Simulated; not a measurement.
# States layer by layer in Zr₂CF₂ MXene bilayer

The density of states of Zr₂CF₂ MXene bilayer, projected onto the atoms of each layer (PBE-D3(BJ), 36 × 36 k-points in the plane). Symbols along the top name the layers, the dashed line is the Fermi level. The brightest or darkest 1 % of values share one colour.

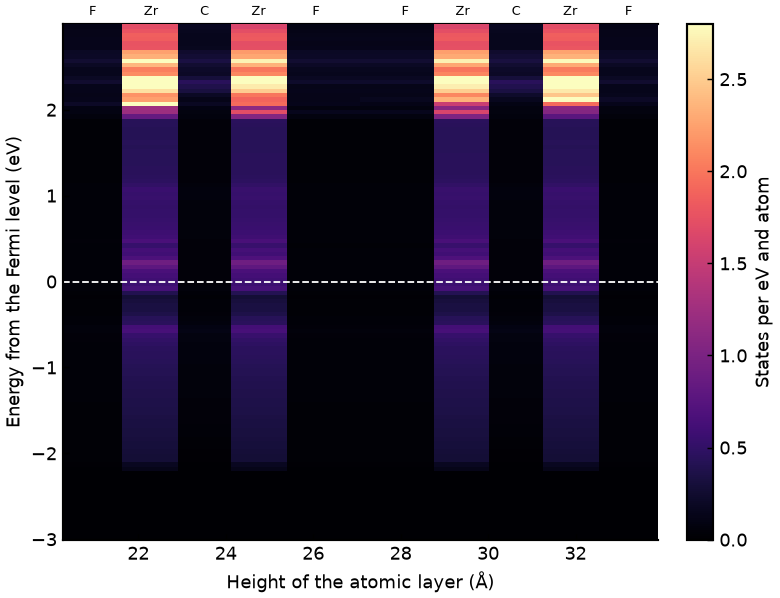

Within 1 eV of the Fermi level the Zr layers at 22.3, 24.7, 29.4 and 31.9 Å have the most states, 0.53 per eV and atom, and the F layers at 20.9, 26.1, 28.1 and 33.2 Å the fewest, 0.04. The sheet is a model: the run doesn't tell whether it can be made.

Unless a measurement is named, the values are calculated.

Cost of the run (SCF, bands and DOS, PBE-D3(BJ), Zr2CF2, 10 atoms, k-mesh 36×36×1, cutoff 420 eV): 3 min of wall time on 4 threads of Arm Neoverse V1, shared host.
